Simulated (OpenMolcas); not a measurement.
**[ReCl6]2− ([ReCl6]2-), step by step**

We compute a series of 10 runs (ROHF/ANO-R0, CASSCF(3,5)/ANO-R1, CASPT2[IPEA 0](3,5)/ANO-R1, PC-NEVPT2(3,5)/ANO-R1, MC-PDFT[tOreLYP](3,5)/ANO-R1, SC-NEVPT2(3,5)/ANO-R1) of Cl6Re. 

The calculation is run with OpenMolcas 26.06.

1 further run of the same task is left out (set aside as unsound or not needed).

### 1 The molecule

[ReCl6]2− has 7 atoms, charge -2, and is taken as a quartet. SMILES: `[Cl][Re-2]([Cl])([Cl])([Cl])([Cl])[Cl]`. Geometry: a GFN2-xTB relaxation, a rough one for these elements and not checked as a minimum.

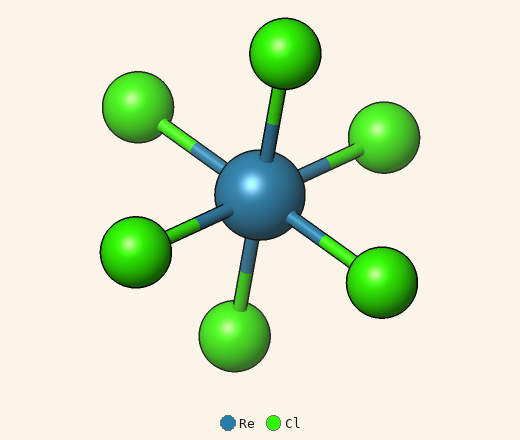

Viewed from a chosen angle; rhenium blue, chlorine green.

### 2 The energy at ROHF/ANO-R0 (sfX2C) (run 1)

step1.inp reads:

```
>>> EXPORT MOLCAS_PRINT=2

&GATEWAY
 BasisSet
 Re.ANO-R0....
 Re1 -0.000070 -0.000360 -0.000380 angstrom
 End of Basis
 BasisSet
 Cl.ANO-R0....
 Cl2 -0.017130 -0.008930 2.353910 angstrom
 Cl3 0.017420 0.009360 -2.354480 angstrom
 Cl4 2.354230 0.005020 0.017470 angstrom
 Cl5 -2.354670 -0.004630 -0.017020 angstrom
 Cl6 -0.004600 2.354250 0.009550 angstrom
 Cl7 0.004810 -2.354700 -0.009040 angstrom
 End of Basis
 Finite
 RX2C

&SEWARD

&SCF
 UHF
 Charge = -2
 Spin = 4
 PrOrbitals = 0

&RASSCF
 FileOrb = $Project.UnaOrb
 Spin = 4
 Nactel = 3 0 0
 Inactive = 88
 Ras2 = 3
 OutOrbitals = Canonical
 OrbListing = Few
```

The run is started by

```sh
export MOLCAS_MEM=1860
pymolcas step1.inp > step1.log
```

The program printed, shortened:

```text
--- Start Module: gateway ---
[...]
--- Stop Module: gateway /rc=_RC_ALL_IS_WELL_ ---
[...]
      Basis functions           94
[...]
--- Start Module: scf ---
[...]
       Convergence after  14 Iterations
[...]
::    Total SCF energy                             -19453.7512429745
[...]
      Total spin, S                                     1.5080561255
[...]
--- Stop Module: scf /rc=_RC_ALL_IS_WELL_ ---
[...]
--- Start Module: rasscf ---
[...]
      Number of active orbitals                  3
[...]
      Spin quantum number                      1.5
[...]
      Active orbitals                            3
[...]
      Number of CSFs                             1
[...]
      Number of root(s) required                 1
[...]
      Convergence after  8 iterations
[...]
      printout of CI-coefficients larger than  0.05 for root  1
      energy=  -19453.747517
      conf/sym  111     Coeff  Weight
             1  uuu   1.00000 1.00000
      Natural orbitals and occupation numbers for root  1
      sym 1:   1.000000   1.000000   1.000000
      ************************************************************************************************************************
      *                                                    Final results                                                     *
[...]
::    RASSCF root number  1 Total energy: -19453.74751657
[...]
      Total electronic charge=  179.000000
      Total            charge=   -2.000000
[...]
      Dipole Moment (debye):
      Origin of the operator (angstrom)=   -0.0000   -0.0001   -0.0001
                   X=  8.1803E-04               Y= -5.0912E-03               Z= -4.8173E-03           Total=  7.0567E-03
      Center of Charge (angstrom)
[...]
--- Stop Module: rasscf /rc=_RC_ALL_IS_WELL_ ---
[...]
```

Wall time 41 s (1 thread of Arm Neoverse V1, shared host); peak memory 0.55 GiB.

### 3 The vertical excitations at CASSCF(3,5)/ANO-R1 (sfX2C, RICD fitting, 10 states averaged) (run 2)

step2.inp reads:

```
&GATEWAY
  BASISSET
  Re.ANO-R0....
  Re1 -0.000070 -0.000360 -0.000380 angstrom
  End of Basis
  BASISSET
  Cl.ANO-R0....
  Cl2 -0.017130 -0.008930 2.353910 angstrom
  Cl3 0.017420 0.009360 -2.354480 angstrom
  Cl4 2.354230 0.005020 0.017470 angstrom
  Cl5 -2.354670 -0.004630 -0.017020 angstrom
  Cl6 -0.004600 2.354250 0.009550 angstrom
  Cl7 0.004810 -2.354700 -0.009040 angstrom
  End of Basis
  FINITE
  RX2C

&SEWARD

&RASSCF
  FILEORB = $CurrDir/step1.RasOrb
  SPIN = 4
  NACTEL = 3 0 0
  INACTIVE = 88
  RAS2 = 5
  CIROOT = 10 10 1
  ORBLISTING = Nothing
>>> COPY $Project.RunFile RUNFIL1
>>> COPY $Project.RasOrb INPORB

&GATEWAY
  BASISSET
  Re.ANO-R1....
  Re1 -0.000070 -0.000360 -0.000380 angstrom
  End of Basis
  BASISSET
  Cl.ANO-R1....
  Cl2 -0.017130 -0.008930 2.353910 angstrom
  Cl3 0.017420 0.009360 -2.354480 angstrom
  Cl4 2.354230 0.005020 0.017470 angstrom
  Cl5 -2.354670 -0.004630 -0.017020 angstrom
  Cl6 -0.004600 2.354250 0.009550 angstrom
  Cl7 0.004810 -2.354700 -0.009040 angstrom
  End of Basis
  RICD
  FINITE
  RX2C

&SEWARD
>>> COPY $Project.RunFile RUNFIL2

&EXPBAS

&RASSCF
  FILEORB = $Project.ExpOrb
  SPIN = 4
  NACTEL = 3 0 0
  INACTIVE = 88
  RAS2 = 5
  CIROOT = 10 10 1
  ORBLISTING = Few
  ORBAPPEAR = Compact
```

The run is started by

```sh
export MOLCAS_MEM=1860
pymolcas step2.inp > step2.log
```

The program printed, shortened:

```text
--- Start Module: gateway ---
[...]
      Basis functions           94
[...]
      Number of active orbitals                  5
[...]
      Spin quantum number                      1.5
[...]
      Active orbitals                            5
[...]
      Number of CSFs                            10
[...]
      Number of root(s) required                10
[...]
      Convergence after  9 iterations
[...]
      printout of CI-coefficients larger than  0.05 for root  1
      energy=  -19453.742435
      conf/sym  11111     Coeff  Weight
             1  uuu00   0.96863 0.93824
             2  uu0u0  -0.06515 0.00424
             3  uu00u  -0.06847 0.00469
             5  u0u0u   0.17965 0.03228
             7  0uuu0  -0.12567 0.01579
             8  0uu0u   0.05761 0.00332
[...]
      Natural orbitals and occupation numbers for root  1
      sym 1:   1.000000   1.000000   1.000000   0.000000   0.000000
      Natural orbitals and occupation numbers for root  2
      sym 1:   0.000324   0.999676   1.000000   0.999676   0.000324
      Natural orbitals and occupation numbers for root  3
      sym 1:   1.000000   0.032950   0.967050   0.032950   0.967050
[...]
::    RASSCF root number  1 Total energy: -19453.74243475
::    RASSCF root number  2 Total energy: -19453.58942877
[...]
      Basis functions          164
[...]
      Convergence after 12 iterations
[...]
      Natural orbitals and occupation numbers for root  7
      sym 1:   0.019303   0.980697   0.980697   1.000000   0.019303
      Natural orbitals and occupation numbers for root  8
      sym 1:   0.988047   0.011953   0.011953   1.000000   0.988047
      Natural orbitals and occupation numbers for root  9
      sym 1:   0.001960   0.001960   0.998040   1.000000   0.998040
      Natural orbitals and occupation numbers for root 10
      sym 1:   0.004373   0.995627   0.004373   1.000000   0.995627
      ************************************************************************************************************************
      *                                                    Final results                                                     *
[...]
::    RASSCF root number  7 Total energy: -19454.12421761
::    RASSCF root number  8 Total energy: -19454.01038390
::    RASSCF root number  9 Total energy: -19454.01037666
::    RASSCF root number 10 Total energy: -19454.01037199
[...]
      Total electronic charge=  179.000000
      Total            charge=   -2.000000
[...]
```

Wall time 2.1 min (1 thread of Arm Neoverse V1, shared host); peak memory 0.55 GiB.

The roots found:

| excited state | energy (eV) |
| --- | --- |
| 1 | 3.606 |
| 2 | 3.607 |
| 3 | 3.607 |
| 4 | 4.419 |
| 5 | 4.419 |
| 6 | 4.420 |
| 7 | 7.518 |
| 8 | 7.518 |
| 9 | 7.518 |

Runs 3 to 7 aren't shown in full; the table further down has their settings and results.

### 4 The doublet: a single-point energy at SC-NEVPT2(3,5)/ANO-R1 (sfX2C, RICD fitting, pt2 variant SC-NEVPT2) (run 8)

step8.inp reads:

```
&GATEWAY
BasisSet
Re.ANO-R1....
Re1 -0.000070 -0.000360 -0.000380 angstrom
End of Basis
BasisSet
Cl.ANO-R1....
Cl2 -0.017130 -0.008930 2.353910 angstrom
Cl3 0.017420 0.009360 -2.354480 angstrom
Cl4 2.354230 0.005020 0.017470 angstrom
Cl5 -2.354670 -0.004630 -0.017020 angstrom
Cl6 -0.004600 2.354250 0.009550 angstrom
Cl7 0.004810 -2.354700 -0.009040 angstrom
End of Basis
RICD
Finite
RX2C
&SEWARD
&RASSCF
FileOrb
$CurrDir/step2.RasOrb
Spin
2
Nactel
3 0 0
Inactive
88
Ras2
5
OrbListing
Few
OrbAppear
Compact
&CASPT2
SC-NEVPT2
```

The run is started by

```sh
export MOLCAS_MEM=1860
pymolcas step8.inp > step8.log
```

The program printed, shortened:

```text
--- Start Module: gateway ---
[...]
--- Stop Module: gateway /rc=_RC_ALL_IS_WELL_ ---
[...]
      Basis functions          164
[...]
--- Start Module: rasscf ---
[...]
      Number of active orbitals                  5
[...]
      Spin quantum number                      0.5
[...]
      Active orbitals                            5
[...]
      Number of CSFs                            40
[...]
      Number of root(s) required                 1
[...]
      Convergence after 36 iterations
[...]
      printout of CI-coefficients larger than  0.05 for root  1
      energy=  -19454.234445
      conf/sym  11111     Coeff  Weight
             4  udu00  -0.36961 0.13661
             6  uud00  -0.92283 0.85161
            19  002u0   0.07763 0.00603
      Natural orbitals and occupation numbers for root  1
      sym 1:   0.992076   0.995179   1.000829   0.009633   0.002282
      ************************************************************************************************************************
      *                                                    Final results                                                     *
[...]
::    RASSCF root number  1 Total energy: -19454.23444496
[...]
      Total electronic charge=  179.000000
      Total            charge=   -2.000000
[...]
      Dipole Moment (debye):
      Origin of the operator (angstrom)=   -0.0000   -0.0001   -0.0001
                   X=  1.1948E-03               Y= -4.3350E-03               Z= -3.9481E-03           Total=  5.9839E-03
      Center of Charge (angstrom)
[...]
--- Stop Module: rasscf /rc=_RC_ALL_IS_WELL_ ---
[...]
--- Start Module: caspt2 ---
[...]
      E2 (Variational):          -1.2073563513
[...]
      E2 (Variational):          -1.2071548613
      Total energy:          -19455.4415998173
[...]
      Reference weight:           0.67973
[...]
::    SC-NEVPT2 Root  1     Total energy: -19455.44159982
[...]
--- Stop Module: caspt2 /rc=_RC_ALL_IS_WELL_ ---
[...]
```

It took 2.3 min on 1 thread of Arm Neoverse V1, shared host; peak memory 0.52 GiB.

Run 9 isn't shown in full; the table further down has it.

### 5 The energy at SC-NEVPT2(3,5)/ANO-R1 (sfX2C, RICD fitting, pt2 variant SC-NEVPT2) (run 10)

step10.inp reads:

```
* Cl6Re NEVPT2
&GATEWAY
BasisSet
Re.ANO-R1....
Re1 -0.000070 -0.000360 -0.000380 angstrom
End of Basis
BasisSet
Cl.ANO-R1....
Cl2 -0.017130 -0.008930 2.353910 angstrom
Cl3 0.017420 0.009360 -2.354480 angstrom
Cl4 2.354230 0.005020 0.017470 angstrom
Cl5 -2.354670 -0.004630 -0.017020 angstrom
Cl6 -0.004600 2.354250 0.009550 angstrom
Cl7 0.004810 -2.354700 -0.009040 angstrom
End of Basis
RICD
Finite
RX2C
&SEWARD
&RASSCF
FileOrb
$CurrDir/step2.RasOrb
Spin
4
Nactel
3 0 0
Inactive
88
Ras2
5
OrbListing
Few
OrbAppear
Compact
&CASPT2
SC-NEVPT2
```

The run is started by

```sh
export MOLCAS_MEM=1860
pymolcas step10.inp > step10.log
```

The program printed, shortened:

```text
--- Start Module: gateway ---
[...]
--- Stop Module: gateway /rc=_RC_ALL_IS_WELL_ ---
[...]
      Basis functions          164
[...]
--- Start Module: rasscf ---
[...]
      Number of active orbitals                  5
[...]
      Spin quantum number                      1.5
[...]
      Active orbitals                            5
[...]
      Number of CSFs                            10
[...]
      Number of root(s) required                 1
[...]
      Convergence after 11 iterations
[...]
      printout of CI-coefficients larger than  0.05 for root  1
      energy=  -19454.293097
      conf/sym  11111     Coeff  Weight
             1  uuu00   1.00000 1.00000
      Natural orbitals and occupation numbers for root  1
      sym 1:   1.000000   1.000000   1.000000   0.000000   0.000000
      ************************************************************************************************************************
      *                                                    Final results                                                     *
[...]
::    RASSCF root number  1 Total energy: -19454.29309748
[...]
      Total electronic charge=  179.000000
      Total            charge=   -2.000000
[...]
      Dipole Moment (debye):
      Origin of the operator (angstrom)=   -0.0000   -0.0001   -0.0001
                   X=  1.1583E-03               Y= -4.2051E-03               Z= -3.8284E-03           Total=  5.8036E-03
      Center of Charge (angstrom)
[...]
--- Stop Module: rasscf /rc=_RC_ALL_IS_WELL_ ---
[...]
--- Start Module: caspt2 ---
[...]
      E2 (Variational):          -1.1967237114
[...]
      E2 (Variational):          -1.1966952832
      Total energy:          -19455.4897927680
[...]
      Reference weight:           0.68188
[...]
::    SC-NEVPT2 Root  1     Total energy: -19455.48979277
[...]
--- Stop Module: caspt2 /rc=_RC_ALL_IS_WELL_ ---
[...]
```

It took 84 s on 1 thread of Arm Neoverse V1, shared host; peak memory 0.52 GiB.

### 6 All runs side by side

| run | level | integral approximation | task | partner | energy (Eh) | wall time |
| --- | --- | --- | --- | --- | --- | --- |
| 1 | ROHF/ANO-R0 (sfX2C) | none | energy | base | -19453.747517 | 41 s |
| 2 | CASSCF(3,5)/ANO-R1 (sfX2C, RICD fitting, 10 states averaged) | RICD | excited | base | -19454.286654 | 2.1 min |
| 3 | CASSCF(3,5)/ANO-R1 (sfX2C, RICD fitting, multiplet size 4, 10 states averaged, second multiplicity 2, second roots 5) | RICD | magnetism | base | -19454.286654 | 3.8 min |
| 4 | CASPT2[IPEA 0](3,5)/ANO-R1 (sfX2C, RICD fitting, ipea shift 0 Eh, multiplet size 4, pt2 variant XMS, 10 states averaged) | RICD | magnetism | base | -19455.551583 | 6.2 min |
| 5 | PC-NEVPT2(3,5)/ANO-R1 (sfX2C, RICD fitting, pt2 variant QD-PC-NEVPT2, 10 states averaged) | RICD | excited | base | -19455.503469 | 2.9 min |
| 6 | MC-PDFT[tOreLYP](3,5)/ANO-R1 (sfX2C, RICD fitting, 10 states averaged) | RICD | excited | base | -19469.477498 | 1.8 min |
| 7 | CASPT2[IPEA 0](3,5)/ANO-R1 (sfX2C, RICD fitting, ipea shift 0 Eh, pt2 variant SS) | RICD | energy | other spin | -19455.474539 | 2.5 min |
| 8 | SC-NEVPT2(3,5)/ANO-R1 (sfX2C, RICD fitting, pt2 variant SC-NEVPT2) | RICD | energy | other spin | -19455.441600 | 2.3 min |
| 9 | CASPT2[IPEA 0](3,5)/ANO-R1 (sfX2C, RICD fitting, ipea shift 0 Eh, pt2 variant SS) | RICD | energy | base | -19455.518276 | 87 s |
| 10 | SC-NEVPT2(3,5)/ANO-R1 (sfX2C, RICD fitting, pt2 variant SC-NEVPT2) | RICD | energy | base | -19455.489793 | 84 s |

### 7 Outcome

| quantity | value |
| --- | --- |
| run 10, SC-NEVPT2(3,5)/ANO-R1: total energy | -19455.48979 Eh |
| vertical energy of the doublet above the quartet, CASPT2[IPEA 0](3,5)/ANO-R1 | 1.190 eV |
| vertical energy of the doublet above the quartet, SC-NEVPT2(3,5)/ANO-R1 | 1.311 eV |

In words: At CASPT2[IPEA 0](3,5)/ANO-R1: at this shape the doublet lies 1.19 eV (115 kJ/mol) above the quartet. At SC-NEVPT2(3,5)/ANO-R1: at this shape the doublet lies 1.31 eV (127 kJ/mol) above the quartet. In run 1 the basis is minimal, so the values are rough. All runs together took 25 min, the longest 6.2 min.

A small anion of this charge may not be bound in the gas phase; the finite basis can hold electrons that would leave.
